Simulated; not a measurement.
# Photoemission of amorphous Ga2O3, part 3 of 7

Wanted: XPS lines and valence band of amorphous Ga2O3, from a random start taken through short hot and cool dynamics.

DFT, LDA, plane-wave PAW, scalar-relativistic; PAW set soft_1.

So far. Step 3 (Dynamics at 3000 K): Beyond half the shortest lattice vector, 3.5 Å, g(r) counts periodic images.

## 4. Dynamics at 1650 K

A short run with the thermostat set to 1650 K, starting from rest and too brief to equilibrate, lets it settle further; the cutoff and mesh are cut down, since only a plausible structure is wanted.

input.yaml

```yaml
crystal:
  lattice:
    - [7.0631964472, 0.0, 0.0]
    - [0.0, 7.0631964472, 0.0]
    - [0.0, 0.0, 7.0631964472]
  atoms:
    - { symbol: Ga, position: [1.0046911233, 0.7693124513, 0.5276822933] }
    - { symbol: Ga, position: [0.5011801251, 0.198067596, 0.163879642] }
    - { symbol: Ga, position: [1.0879756824, 0.5736037487, 0.0750441539] }
    - { symbol: Ga, position: [0.2021650222, 0.9424318589, 0.9036906959] }
    - { symbol: Ga, position: [0.7996756539, 0.5037200554, 0.374596939] }
    - { symbol: Ga, position: [0.2586233918, 0.3323187572, 0.5388002131] }
    - { symbol: Ga, position: [0.5735721933, 0.7206665186, 0.1825295623] }
    - { symbol: Ga, position: [0.7345663902, 0.4807630715, 0.8560221243] }
    - { symbol: Ga, position: [0.4511117099, 0.9845803929, 0.5166864623] }
    - { symbol: Ga, position: [0.8942912213, 0.128865226, 0.1587857102] }
    - { symbol: Ga, position: [0.7535063422, 0.8933097951, 0.7980973006] }
    - { symbol: Ga, position: [0.9813077041, 0.1527757152, 0.6506286518] }
    - { symbol: O, position: [0.764409534, 0.9365635218, 0.5271489458] }
    - { symbol: O, position: [0.4189256034, 0.2248539946, 0.4063229714] }
    - { symbol: O, position: [0.6502603433, 1.0130967506, 0.1605370632] }
    - { symbol: O, position: [-0.0503131802, 0.7054971274, 0.7874438458] }
    - { symbol: O, position: [0.2383133627, 0.1057834933, 0.0902138034] }
    - { symbol: O, position: [0.0960765487, 0.5226594701, 0.4514666604] }
    - { symbol: O, position: [-0.2853080156, 0.4831798231, 0.602272126] }
    - { symbol: O, position: [0.5659748951, 1.0422728909, 0.7729041578] }
    - { symbol: O, position: [0.0969297809, 0.3533240245, -0.2508834799] }
    - { symbol: O, position: [0.8896738939, 0.4173022469, 0.0442156904] }
    - { symbol: O, position: [0.9692150625, 0.7630735031, 0.2413365238] }
    - { symbol: O, position: [0.2342089177, 0.6797402549, -0.0897214274] }
    - { symbol: O, position: [0.4028061274, 0.726306677, 0.415936226] }
    - { symbol: O, position: [0.9179854805, 0.0127643879, 0.9091100698] }
    - { symbol: O, position: [0.8918763799, 0.2489946839, 0.3950080023] }
    - { symbol: O, position: [0.5856958971, 0.7177645552, -0.0646700259] }
    - { symbol: O, position: [1.1752324063, 0.9651753765, 0.6310831272] }
    - { symbol: O, position: [0.5628116941, 0.4580077565, 0.1570211994] }
kpoints:
  mp_grid: { grid: [1, 1, 1] }
scf:
  occupations: { method: fermi_dirac, width: 0.1 }
  n_extra_bands: 21
hamiltonian:
  xc: lda
  pseudopotentials: { kind: paw, paw: { folder: soft_1 }, xc_functional: pbe }
output:
  forces: true
basis:
  ecutwfc: 320
md:
  timestep: 1.5
  n_steps: 396
  ensemble: nvt_langevin
  temperature: 1650
  seed: 0
```

Launch:

```bash
$ dft run input.yaml --threads 8 --pin off --max-ram 23552MiB --backend cpu --events-out ev --progress --plain --runs-dir out
```

Numbers of over 12 decimals in the logs are rounded to 6 here.

The log of the run:

```text
[...]
Crystal: 30 atoms, lattice volume = 352.374 Å³
Basis set: ecut = 320 eV, 4625 PW (Γ)
Bands: 153, of which v1, the nominal top of the filled ones, is band 132 counted from 1 (131 counted from 0)
Symmetry: 1 space group operations
k-points: 1
[...]
SCF iter   1: F=—  HF=-54472.675801 eV  |F-HF|=—  |Δ(HF+E_count)|=         —  Δρ=1.08e-1  dr2=2.50e1  ethr=3.10e-3  ⟨swp⟩=5.0  Hψ=501  notcnv=0  defer=9
[...]
SCF iter  20: F=-54464.555458 eV  HF=-54464.555458 eV  |F-HF|=2.60e-8  |Δ(HF+E_count)|=   1.02e-8  Δρ=2.63e-6  dr2=2.76e-8  ethr=1.14e-11  ⟨swp⟩=4.0  Hψ=474  notcnv=0
SCF 1 converged in 20 iterations: F = -54464.555458 eV  dr2 = 2.76e-8
[...]
md step     0: t =     0.00 fs  T =     0.0 K  F+E_penalty+E_count = -54464.55545786 eV  E_kin = 0.000000 eV  (20 SCF iters)
[...]
SCF iter  12: F=-54464.692932 eV  HF=-54464.692932 eV  |F-HF|=6.88e-9  |Δ(HF+E_count)|=   3.77e-9  Δρ=1.45e-6  dr2=7.54e-9  ethr=1.14e-11  ⟨swp⟩=3.0  Hψ=423  notcnv=0
SCF 2 converged in 12 iterations: F = -54464.692932 eV  dr2 = 7.54e-9
md step     1: t =     1.50 fs  T =    82.1 K  F+E_penalty+E_count = -54464.69293153 eV  E_kin = 0.318342 eV  (12 SCF iters)
[...]
SCF iter  13: F=-54465.086441 eV  HF=-54465.086441 eV  |F-HF|=1.06e-8  |Δ(HF+E_count)|=   3.43e-9  Δρ=1.83e-6  dr2=1.17e-8  ethr=1.14e-11  ⟨swp⟩=3.0  Hψ=423  notcnv=0
SCF 3 converged in 13 iterations: F = -54465.086441 eV  dr2 = 1.17e-8
md step     2: t =     3.00 fs  T =   235.3 K  F+E_penalty+E_count = -54465.08644071 eV  E_kin = 0.912539 eV  (13 SCF iters)
[... from here on, the SCF cycles and remarks between the steps are left out ...]
md step     3: t =     4.50 fs  T =   394.4 K  F+E_penalty+E_count = -54465.65164529 eV  E_kin = 1.529517 eV  (13 SCF iters)
md step     4: t =     6.00 fs  T =   557.0 K  F+E_penalty+E_count = -54466.28686514 eV  E_kin = 2.160029 eV  (14 SCF iters)
md step     5: t =     7.50 fs  T =   725.2 K  F+E_penalty+E_count = -54466.92304740 eV  E_kin = 2.811989 eV  (11 SCF iters)
md step     6: t =     9.00 fs  T =   920.4 K  F+E_penalty+E_count = -54467.50654697 eV  E_kin = 3.568970 eV  (10 SCF iters)
md step     7: t =    10.50 fs  T =  1031.8 K  F+E_penalty+E_count = -54467.99500180 eV  E_kin = 4.001044 eV  (10 SCF iters)
md step     8: t =    12.00 fs  T =  1139.7 K  F+E_penalty+E_count = -54468.38282906 eV  E_kin = 4.419485 eV  (11 SCF iters)
md step     9: t =    13.50 fs  T =  1193.2 K  F+E_penalty+E_count = -54468.67554377 eV  E_kin = 4.627161 eV  (11 SCF iters)
md step    10: t =    15.00 fs  T =  1359.3 K  F+E_penalty+E_count = -54468.88357986 eV  E_kin = 5.271185 eV  (14 SCF iters)
md step    11: t =    16.50 fs  T =  1366.9 K  F+E_penalty+E_count = -54469.00962217 eV  E_kin = 5.300411 eV  (11 SCF iters)
md step    12: t =    18.00 fs  T =  1360.3 K  F+E_penalty+E_count = -54469.05381886 eV  E_kin = 5.275110 eV  (9 SCF iters)
md step    13: t =    19.50 fs  T =  1405.1 K  F+E_penalty+E_count = -54469.04602833 eV  E_kin = 5.448512 eV  (10 SCF iters)
md step    14: t =    21.00 fs  T =  1345.6 K  F+E_penalty+E_count = -54469.02253290 eV  E_kin = 5.218103 eV  (9 SCF iters)
md step    15: t =    22.50 fs  T =  1400.4 K  F+E_penalty+E_count = -54468.98858539 eV  E_kin = 5.430330 eV  (7 SCF iters)
md step    16: t =    24.00 fs  T =  1436.0 K  F+E_penalty+E_count = -54468.91690433 eV  E_kin = 5.568474 eV  (9 SCF iters)
md step    17: t =    25.50 fs  T =  1450.3 K  F+E_penalty+E_count = -54468.82340851 eV  E_kin = 5.623811 eV  (8 SCF iters)
md step    18: t =    27.00 fs  T =  1410.0 K  F+E_penalty+E_count = -54468.74242692 eV  E_kin = 5.467816 eV  (7 SCF iters)
md step    19: t =    28.50 fs  T =  1320.5 K  F+E_penalty+E_count = -54468.69103860 eV  E_kin = 5.120692 eV  (7 SCF iters)
md step    20: t =    30.00 fs  T =  1402.2 K  F+E_penalty+E_count = -54468.70620902 eV  E_kin = 5.437415 eV  (9 SCF iters)
md step    21: t =    31.50 fs  T =  1496.7 K  F+E_penalty+E_count = -54468.80947278 eV  E_kin = 5.804097 eV  (7 SCF iters)
md step    22: t =    33.00 fs  T =  1592.6 K  F+E_penalty+E_count = -54468.98985691 eV  E_kin = 6.175685 eV  (6 SCF iters)
md step    23: t =    34.50 fs  T =  1650.3 K  F+E_penalty+E_count = -54469.23282776 eV  E_kin = 6.399405 eV  (7 SCF iters)
md step    24: t =    36.00 fs  T =  1696.9 K  F+E_penalty+E_count = -54469.56784763 eV  E_kin = 6.580075 eV  (6 SCF iters)
md step    25: t =    37.50 fs  T =  1797.4 K  F+E_penalty+E_count = -54469.95812169 eV  E_kin = 6.969986 eV  (7 SCF iters)
md step    26: t =    39.00 fs  T =  1880.2 K  F+E_penalty+E_count = -54470.36206260 eV  E_kin = 7.291056 eV  (7 SCF iters)
md step    27: t =    40.50 fs  T =  1951.1 K  F+E_penalty+E_count = -54470.76580235 eV  E_kin = 7.565830 eV  (7 SCF iters)
md step    28: t =    42.00 fs  T =  2115.9 K  F+E_penalty+E_count = -54471.14755574 eV  E_kin = 8.205008 eV  (8 SCF iters)
md step    29: t =    43.50 fs  T =  2141.8 K  F+E_penalty+E_count = -54471.50905868 eV  E_kin = 8.305566 eV  (8 SCF iters)
md step    30: t =    45.00 fs  T =  2160.9 K  F+E_penalty+E_count = -54471.86255445 eV  E_kin = 8.379569 eV  (10 SCF iters)
md step    31: t =    46.50 fs  T =  2201.4 K  F+E_penalty+E_count = -54472.18845694 eV  E_kin = 8.536434 eV  (7 SCF iters)
md step    32: t =    48.00 fs  T =  2184.8 K  F+E_penalty+E_count = -54472.44318416 eV  E_kin = 8.472094 eV  (7 SCF iters)
md step    33: t =    49.50 fs  T =  2287.1 K  F+E_penalty+E_count = -54472.62670155 eV  E_kin = 8.868952 eV  (8 SCF iters)
md step    34: t =    51.00 fs  T =  2196.8 K  F+E_penalty+E_count = -54472.70188232 eV  E_kin = 8.518727 eV  (8 SCF iters)
md step    35: t =    52.50 fs  T =  2231.6 K  F+E_penalty+E_count = -54472.65795015 eV  E_kin = 8.653539 eV  (8 SCF iters)
md step    36: t =    54.00 fs  T =  2181.4 K  F+E_penalty+E_count = -54472.51557016 eV  E_kin = 8.458918 eV  (8 SCF iters)
md step    37: t =    55.50 fs  T =  2028.5 K  F+E_penalty+E_count = -54472.31244732 eV  E_kin = 7.866091 eV  (7 SCF iters)
md step    38: t =    57.00 fs  T =  1872.7 K  F+E_penalty+E_count = -54472.09557452 eV  E_kin = 7.261840 eV  (8 SCF iters)
md step    39: t =    58.50 fs  T =  1730.0 K  F+E_penalty+E_count = -54471.93935456 eV  E_kin = 6.708481 eV  (8 SCF iters)
[...]
md step    56: t =    84.00 fs  T =  1653.9 K  F+E_penalty+E_count = -54470.46514822 eV  E_kin = 6.413368 eV  (7 SCF iters)
md step    57: t =    85.50 fs  T =  1696.3 K  F+E_penalty+E_count = -54470.49278200 eV  E_kin = 6.577971 eV  (7 SCF iters)
md step    58: t =    87.00 fs  T =  1647.3 K  F+E_penalty+E_count = -54470.59656032 eV  E_kin = 6.387779 eV  (7 SCF iters)
md step    59: t =    88.50 fs  T =  1667.9 K  F+E_penalty+E_count = -54470.79155922 eV  E_kin = 6.467633 eV  (7 SCF iters)
md step    60: t =    90.00 fs  T =  1768.6 K  F+E_penalty+E_count = -54471.03435329 eV  E_kin = 6.858116 eV  (9 SCF iters)
md step    61: t =    91.50 fs  T =  1850.3 K  F+E_penalty+E_count = -54471.25499575 eV  E_kin = 7.175117 eV  (7 SCF iters)
md step    62: t =    93.00 fs  T =  1957.2 K  F+E_penalty+E_count = -54471.41513214 eV  E_kin = 7.589665 eV  (6 SCF iters)
md step    63: t =    94.50 fs  T =  1988.9 K  F+E_penalty+E_count = -54471.50879593 eV  E_kin = 7.712465 eV  (7 SCF iters)
md step    64: t =    96.00 fs  T =  2029.2 K  F+E_penalty+E_count = -54471.53029053 eV  E_kin = 7.868999 eV  (6 SCF iters)
md step    65: t =    97.50 fs  T =  1956.9 K  F+E_penalty+E_count = -54471.44009409 eV  E_kin = 7.588560 eV  (6 SCF iters)
md step    66: t =    99.00 fs  T =  1851.0 K  F+E_penalty+E_count = -54471.26278530 eV  E_kin = 7.177905 eV  (7 SCF iters)
SCF iter   1: F=—  HF=-54471.050671 eV  |F-HF|=—  |Δ(HF+E_count)|=         —  Δρ=7.98e-4  dr2=7.17e-4  ethr=2.75e-6  ⟨swp⟩=3.0  Hψ=386  notcnv=0  defer=13
[...]
SCF iter   8: F=-54471.050458 eV  HF=-54471.050458 eV  |F-HF|=0.00e0  |Δ(HF+E_count)|=   5.92e-9  Δρ=1.07e-6  dr2=5.52e-9  ethr=1.14e-11  ⟨swp⟩=4.0  Hψ=469  notcnv=0
SCF 68 converged in 8 iterations: F = -54471.050458 eV  dr2 = 5.52e-9
md step    67: t =   100.50 fs  T =  1838.0 K  F+E_penalty+E_count = -54471.05045806 eV  E_kin = 7.127250 eV  (8 SCF iters)
SCF iter   1: F=—  HF=-54470.853475 eV  |F-HF|=—  |Δ(HF+E_count)|=         —  Δρ=8.13e-4  dr2=7.58e-4  ethr=2.72e-6  ⟨swp⟩=4.0  Hψ=480  notcnv=0  defer=13
[...]
SCF iter   2: F=—  HF=-54470.
```

Wall time 4.1 min (8 threads of Arm Neoverse V1, shared host); peak memory 0.46 GiB.

Rows from the run:

| time (fs) | T (K) | potential (meV/atom) |
| --- | --- | --- |
| 0.0 | 0 | 0.0 |
| 39.0 | 1880 | -193.6 |
| 79.5 | 1640 | -207.6 |
| 118.5 | 2470 | -313.3 |
| 159.0 | 1817 | -278.9 |
| 198.0 | 1452 | -264.9 |
| 237.0 | 1536 | -290.7 |
| 277.5 | 1799 | -247.3 |
| 316.5 | 2050 | -291.4 |
| 357.0 | 1723 | -300.5 |
| 396.0 | 2059 | -363.2 |
| 435.0 | 1855 | -284.6 |
| 475.5 | 2013 | -348.4 |
| 514.5 | 1210 | -309.0 |
| 555.0 | 1403 | -361.0 |
| 594.0 | 1488 | -345.5 |

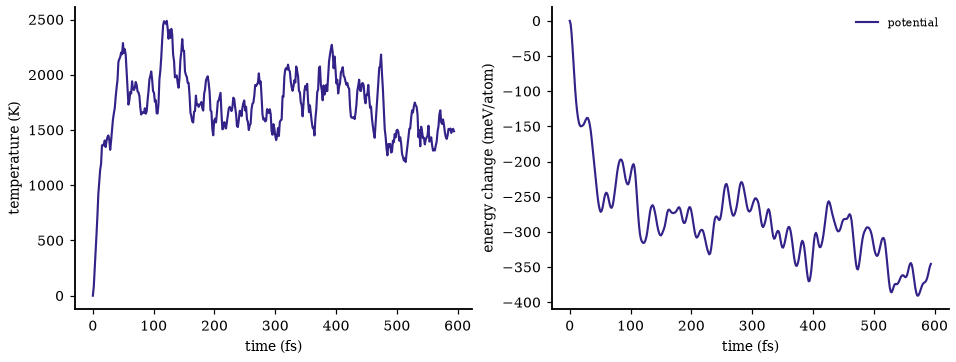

Temperature and energies against time.

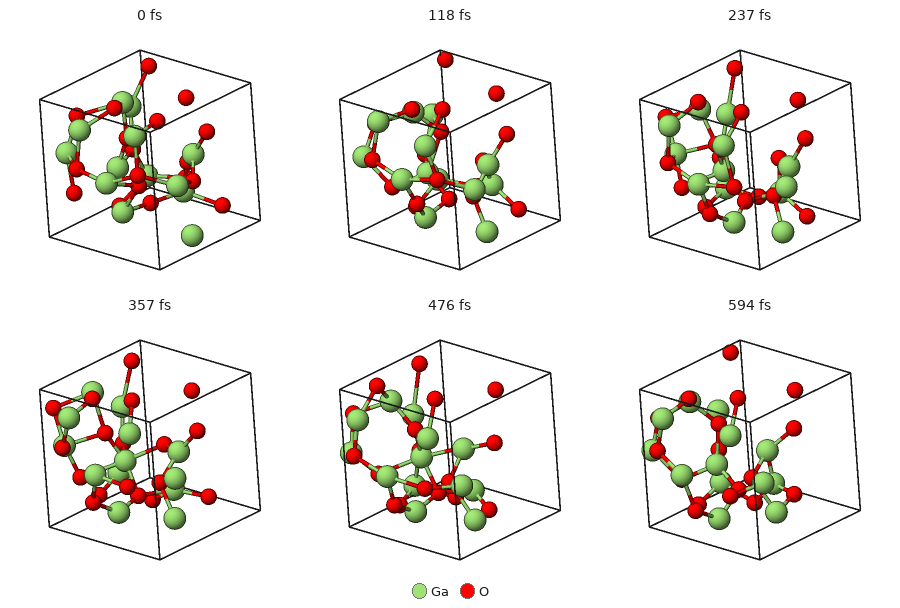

6 frames of the run. Bonds to atoms that aren't drawn are left out.

Mean square displacement at the end: Ga 0.46 Å², O 1.1 Å².

Positions (Å) and forces (eV/Å) at 594.0 fs:

```xyz
30
Lattice="7.063 0.000 0.000 0.000 7.063 0.000 0.000 0.000 7.063" Properties=species:S:1:pos:R:3:forces:R:3 pbc="T T T"
Ga    7.690    5.811    3.349   -1.095    1.572   -5.077
Ga    3.555    2.056    1.278   -0.187   -0.738   -3.561
Ga    8.417    4.302    1.132   -1.708   -0.142    0.645
Ga    1.502    6.926    5.965    5.313   -2.930   -1.964
Ga    5.385    3.931    2.488    0.747   -0.378    2.907
Ga    2.502    3.423    3.713    0.740   -0.845   -0.327
Ga    3.745    5.729    0.740    0.414    0.298    0.913
Ga    6.166    4.642    5.778   -1.904   -1.484   -0.850
Ga    4.040    7.745    3.620   -0.568   -4.285    1.808
Ga    6.861    2.187    0.604    0.047   -5.345    2.034
Ga    5.271    7.512    6.149   -0.991    2.185    0.771
Ga    7.242    1.651    3.985   -0.996   -0.143   -1.566
O     5.687    7.575    4.425    0.878    0.869   -1.879
O     3.718    2.190    2.992   -0.636    4.435    2.557
O     4.859    9.149   -0.013    1.360   -1.055    0.387
O     0.369    5.540    4.959    1.220    0.832    4.368
O     1.813    2.531    1.309   -1.130    0.298   -0.911
O     2.153    4.972    2.947   -0.704   -0.641    0.053
O    -1.714    3.638    4.480   -0.206    1.148   -0.922
O     3.369    7.420    5.505   -1.935   -0.177   -1.419
O     1.411    2.649   -2.235   -0.415   -0.016    0.543
O     6.986    3.691   -0.040    1.270    3.523   -1.547
O     6.567    5.145    1.869    2.197    1.220    1.880
O     2.040    5.653    0.248   -0.457    1.016   -1.818
O     3.797    7.239    1.679    0.724    0.798    1.723
O     7.217    0.548    6.590   -4.528    4.140    2.628
O     6.553    2.499    2.449   -0.466   -0.777   -1.066
O     5.059    5.853   -0.434    0.802   -2.004   -0.158
O     8.289    7.487    3.130   -0.062    0.140    0.951
O     3.792    4.216    1.684    2.278   -1.513   -1.103
```

The pair distribution g(r) has structure finer than the step of the table below, so its rows give means over 0.25 Å, whole bins alone (the curve runs from 0.0309 to 4.91 Å). Peaks (Å: height): O–O 2.688: 2.76, 2.936: 3.17, 3.059: 2.96, 3.368: 1.08, 4.295: 0.797, 4.604: 1.07, 4.852: 1.65; O–Ga 1.761: 7.79, 3.306: 1.42, 4.357: 2.09; Ga–Ga 2.812: 2.19, 2.997: 4.38, 3.368: 2.85, 3.677: 1.34, 4.295: 1.32, 4.728: 1.13.

From the last frames. Pair distribution g(r) against r; means over each step:

| r (Å) | O–O | O–Ga | Ga–Ga |
| --- | --- | --- | --- |
| 1.25 | 0 | 0 | 0 |
| 1.50 | 0 | 0.0960 | 0 |
| 1.75 | 0 | 4.58 | 0 |
| 2.00 | 0 | 2.65 | 0 |
| 2.25 | 0.243 | 0.375 | 0 |
| 2.50 | 0.908 | 0.219 | 0.0550 |
| 2.75 | 2.49 | 0.424 | 1.27 |
| 3.00 | 2.51 | 0.469 | 2.49 |
| 3.25 | 1.06 | 0.918 | 1.86 |
| 3.50 | 0.739 | 0.571 | 1.12 |
| 3.75 | 0.487 | 1.23 | 0.752 |
| 4.00 | 0.590 | 1.39 | 0.737 |
| 4.25 | 0.602 | 1.54 | 0.930 |
| 4.50 | 0.505 | 1.33 | 0.617 |
| 4.75 | 1.23 | 0.826 | 0.805 |

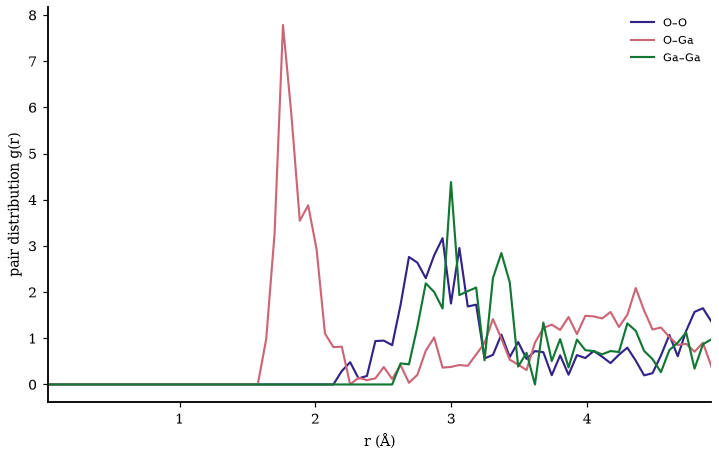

Pair distribution g(r) against r.

Beyond half the shortest lattice vector, 3.5 Å, g(r) counts periodic images.

Numbers from this step:

```
free energy             : -54474.9206 eV
energy at zero smearing : -54474.9200 eV
smearing term TS        : 0.001224 eV
Fermi energy            : 7.254 eV
gap by band count       : 1.660 eV
```

(Continued in part 4 of 7.)

[Logs are printed without paths, hosts, clocks, repeated set-up lines and the standing remarks that a program may print on its own settings, such as how far it seeks lower states.]

[Hosts, paths, dates, database ids (printed as entryN), source tags and the programs' standing remarks are cut or masked in the printed files.]

[Maps of the electrostatic potential energy from the program leave out the sawtooth potential of an applied field or a dipole correction, so their vacuum need not be flat; work functions include it.]
